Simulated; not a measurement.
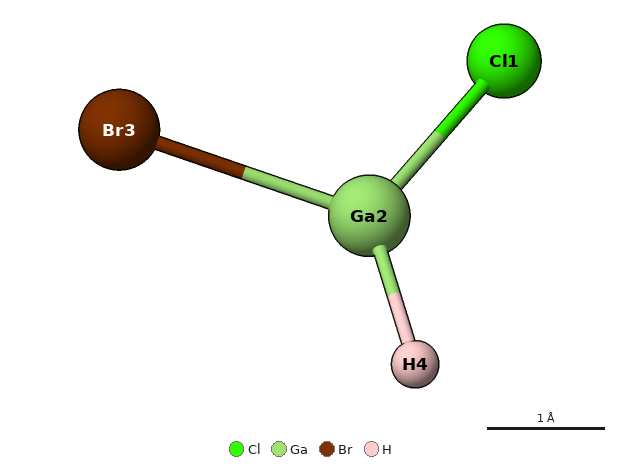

Figure made from data computed with an electronic-structure code.

Geometry: moved along internal coordinates away from the minimum.

Give the bond lengths.

```tsv
bond	length (Å)
Cl1–Ga2	2.057
Ga2–Br3	2.272
Ga2–H4	1.547
```

Run time: the PBE-D4/def2-TZVPP run behind this (4 atoms in its input) took 1.1 s (wall time) on 4 threads (processor not recorded). The program was a development build.
